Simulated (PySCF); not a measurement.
# CHF$_{3}$O$_{3}$S: one change and its effect

System: CHF$_{3}$O$_{3}$S.
Method of run A: GIAO PBE0/pcSseg-0 NMR shielding, non-relativistic, gas phase (PySCF 2.14.0).

The geometry comes from this level: PBE0-D3(BJ)/def2-SVP. Text and figures count atoms from 1; the logs count them from 0 in places.

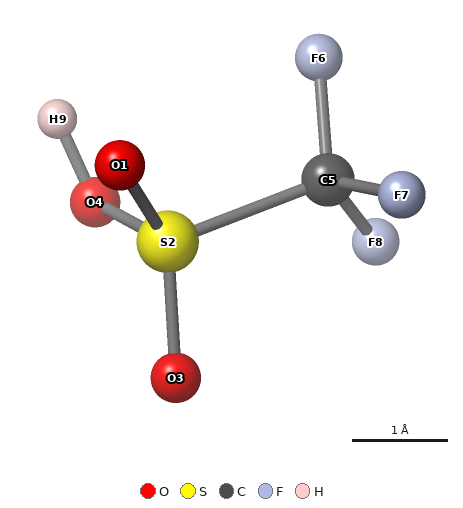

Figure 1. The structure (ball-and-stick view, seen at a tilt; atoms are numbered from 1 in the order of the input). Bond lengths as drawn: C–F 1.32 Å, C–S 1.85 Å, H–O 0.97 Å and O–S 1.44 to 1.61 Å.

## Input file, run A
```
{"job": {"kind": "nmr", "xc": "PBE0", "basis": "pcSseg-0", "pop": true}, "charge": 0, "multiplicity": 1}
O     -0.755313    -0.045942     1.715848
S     -0.755979    -0.283576     0.290875
O     -1.400071    -1.397061    -0.346329
O     -1.248278     1.050383    -0.463044
C      1.017051    -0.283097    -0.253097
F      1.570189     0.870116     0.089041
F      1.641033    -1.271245     0.352968
F      1.093351    -0.438846    -1.556814
H     -1.149232     1.802243     0.143575
```

The first line tells a small driver script what to run in PySCF; the rest is the geometry in Å.

Hardware: 1 CPU thread, shared host.

## Output (run A)
```
coarse grid: 9848 points
cycle   1  E = -958.9080808333  dE =  2.608e+00  |g| = 1.514e+00  |ddm| = 3.898e+00
cycle   2  E = -957.4901268044  dE =  1.418e+00  |g| = 3.066e+00  |ddm| = 6.302e+00
cycle   3  E = -959.3792307123  dE = -1.889e+00  |g| = 4.150e-01  |ddm| = 4.662e+00
cycle   4  E = -959.4068026282  dE = -2.757e-02  |g| = 1.940e-01  |ddm| = 6.737e-01
cycle   5  E = -959.4128367779  dE = -6.034e-03  |g| = 5.598e-02  |ddm| = 2.325e-01
cycle   6  E = -959.4134567121  dE = -6.199e-04  |g| = 2.146e-02  |ddm| = 8.624e-02
cycle   7  E = -959.4135385149  dE = -8.180e-05  |g| = 6.595e-03  |ddm| = 2.992e-02
cycle   8  E = -959.4135473125  dE = -8.798e-06  |g| = 5.542e-04  |ddm| = 8.975e-03
final grid: 96768 points
cycle   9  E = -959.3215160168  dE = -2.465e-05  |g| = 3.993e-03  |ddm| = 2.015e-02
cycle  10  E = -959.3215161775  dE = -1.607e-07  |g| = 3.865e-03  |ddm| = 1.021e-02
cycle  11  E = -959.3215192648  dE = -3.087e-06  |g| = 4.871e-04  |ddm| = 5.597e-03
cycle  12  E = -959.3215193038  dE = -3.895e-08  |g| = 1.875e-04  |ddm| = 8.174e-04
cycle  13  E = -959.3215193085  dE = -4.781e-09  |g| = 1.021e-04  |ddm| = 2.946e-04
cycle  14  E = -959.3215193104  dE = -1.886e-09  |g| = 1.917e-05  |ddm| = 1.304e-04
cycle  15  E = -959.3215193105  dE = -4.366e-11  |g| = 9.081e-06  |ddm| = 2.699e-05
converged SCF energy = -959.3215193105

GIAO shielding tensors (ppm)
atom      isotropic    diamagn.    paramagn.     s11        s22        s33       span
  0 O       84.736     400.546    -315.809     31.397     90.034    132.778    101.381
  1 S      154.721    1040.253    -885.532     -2.547     65.085    401.625    404.171
  2 O       95.092     398.314    -303.222     47.210     83.139    154.927    107.717
  3 O      142.312     401.237    -258.925     52.098     70.648    304.190    252.092
  4 C       45.413     245.217    -199.804     38.165     46.889     51.185     13.020
  5 F      257.679     473.965    -216.286    205.365    226.608    341.066    135.700
  6 F      259.109     471.891    -212.782    209.285    235.665    332.378    123.092
  7 F      255.635     472.873    -217.238    207.260    229.689    329.957    122.698
  8 H       28.783      29.099      -0.316     23.150     25.662     37.538     14.388
```

Run B used a changed input.

## The two runs side by side

| quantity | run A | run B |
| --- | --- | --- |
| outcome | converged | converged |
| total energy (hartree) | −959.321519 | −961.644555 |
| HOMO (eV) | −9.98 | −10.13 |
| LUMO (eV) | −0.50 | −0.32 |
| dipole moment (D) | 2.97 | 2.79 |
| shielding of O1 (ppm) | 84.7 | 100.8 |
| shielding of S2 (ppm) | 154.7 | 166.9 |
| shielding of O3 (ppm) | 95.1 | 113.2 |
| shielding of O4 (ppm) | 142.3 | 131.1 |
| shielding of C5 (ppm) | 45.4 | 55.0 |
| shielding of F7 (ppm) | 259.1 | 264.4 |
| shielding of F8 (ppm) | 255.6 | 260.0 |
| SCF iterations | 15 | 15 |
| basis functions | 78 | 309 |
| wall time (shared host) | 6.1 s | 74 s |

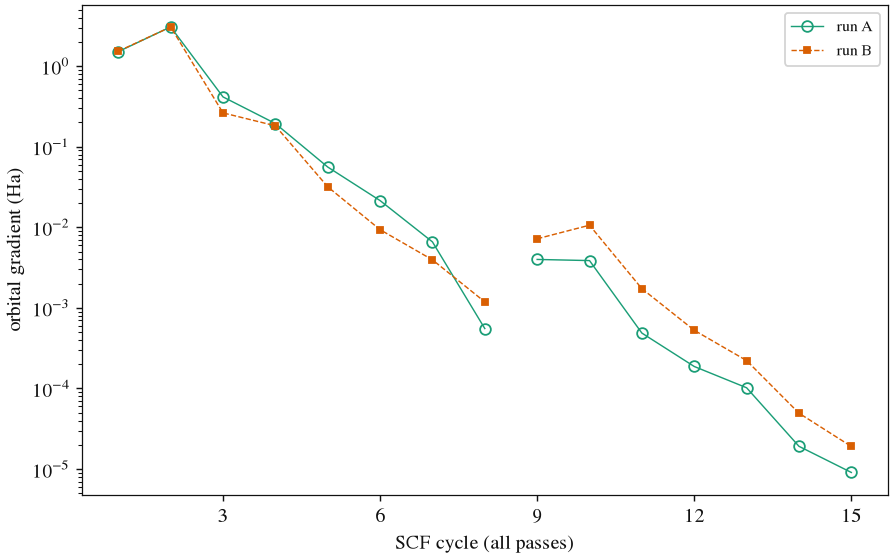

Figure 2. Convergence of the two runs: orbital gradient against the SCF cycle. A break in a curve parts two SCF passes (coarse and final grid). Run A takes 15 cycles in all, and run B takes 15.

What was changed in the input?

The change (lines with − go, lines with + come):
```diff
-"basis": "pcSseg-0"
+"basis": "pcSseg-2"
```

The total energy of run B is 1457.7 kcal/mol lower, which measures the change of settings and not a stability. The HOMO goes from −9.98 to −10.13 eV. The LUMO goes from −0.50 to −0.32 eV. The dipole moment goes from 2.97 to 2.79 D. Of all shieldings, the largest change is that of O3, by +18.1 ppm. The number of SCF iterations is the same. The basis functions go from 78 to 309.

## Output (run B)
```
coarse grid: 9848 points
cycle   1  E = -961.2557471820  dE =  2.236e+00  |g| = 1.529e+00  |ddm| = 2.512e+00
cycle   2  E = -960.0710733105  dE =  1.185e+00  |g| = 3.062e+00  |ddm| = 2.298e+00
cycle   3  E = -961.6412325168  dE = -1.570e+00  |g| = 2.629e-01  |ddm| = 1.686e+00
cycle   4  E = -961.6476864635  dE = -6.454e-03  |g| = 1.818e-01  |ddm| = 2.104e-01
cycle   5  E = -961.6530738875  dE = -5.387e-03  |g| = 3.182e-02  |ddm| = 9.261e-02
cycle   6  E = -961.6532520369  dE = -1.781e-04  |g| = 9.348e-03  |ddm| = 2.319e-02
cycle   7  E = -961.6532633910  dE = -1.135e-05  |g| = 3.949e-03  |ddm| = 5.580e-03
cycle   8  E = -961.6532659185  dE = -2.528e-06  |g| = 1.188e-03  |ddm| = 2.383e-03
final grid: 96768 points
cycle   9  E = -961.6445464755  dE = -8.713e-05  |g| = 7.207e-03  |ddm| = 2.391e-02
cycle  10  E = -961.6445354173  dE =  1.106e-05  |g| = 1.062e-02  |ddm| = 9.282e-03
cycle  11  E = -961.6445548296  dE = -1.941e-05  |g| = 1.734e-03  |ddm| = 5.901e-03
cycle  12  E = -961.6445553081  dE = -4.785e-07  |g| = 5.274e-04  |ddm| = 1.203e-03
cycle  13  E = -961.6445553498  dE = -4.172e-08  |g| = 2.221e-04  |ddm| = 3.508e-04
cycle  14  E = -961.6445553582  dE = -8.356e-09  |g| = 4.941e-05  |ddm| = 1.374e-04
cycle  15  E = -961.6445553585  dE = -3.599e-10  |g| = 1.909e-05  |ddm| = 3.284e-05
converged SCF energy = -961.6445553585

GIAO shielding tensors (ppm)
atom      isotropic    diamagn.    paramagn.     s11        s22        s33       span
  0 O      100.753     394.192    -293.439     50.862     97.592    153.805    102.943
  1 S      166.878    1047.820    -880.942     -4.480    112.112    393.003    397.483
  2 O      113.232     392.283    -279.050     77.384    110.068    152.245     74.861
  3 O      131.149     388.644    -257.495     44.376     71.702    277.370    232.994
  4 C       54.961     247.044    -192.083     43.198     59.318     62.368     19.170
  5 F      260.154     468.685    -208.531    198.283    237.675    344.505    146.222
  6 F      264.401     465.738    -201.337    203.003    249.968    340.233    137.230
  7 F      260.004     466.583    -206.579    200.748    240.272    338.992    138.244
  8 H       26.138      30.691      -4.552     21.118     22.111     35.186     14.068
```
